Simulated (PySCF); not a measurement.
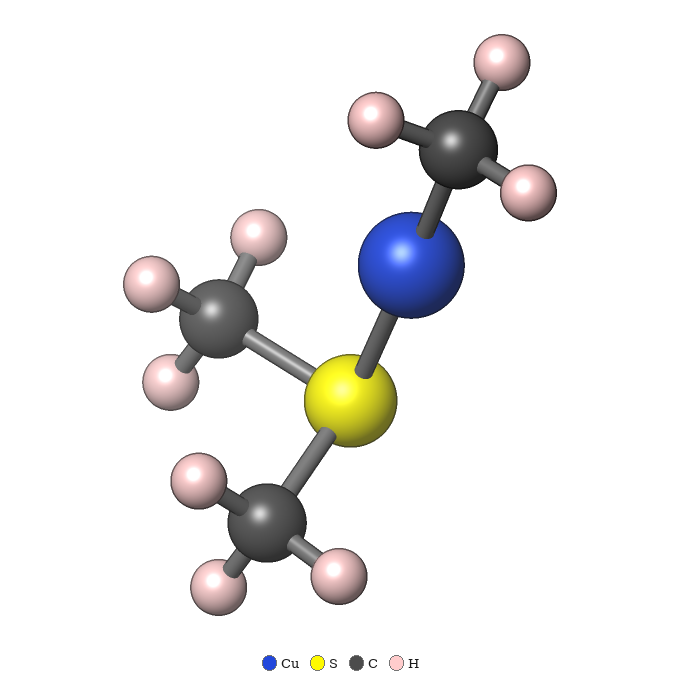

Rendered structure (ball-and-stick style). Every bond is drawn as one stick, whatever its order.

The species is neutral and a spin singlet. The geometry was computed by an optimisation with PBE0-D3(BJ)/def2-SVP. No frequency run is at hand to confirm it as a minimum.

> Give the formula.

C₃H₉CuS, 14 atoms: 3 carbon, 9 hydrogen, 1 copper and 1 sulfur.

> Give a SMILES string for it.

[CH3][Cu]<-[S](C)C

Cost: the PBE0-D3(BJ)/def2-SVP geometry optimisation behind this (14 atoms in its input) took 58 s (wall time) on one thread of Arm Neoverse V2, with a peak memory of 0.57 GiB. The host was shared, so the time is rough.
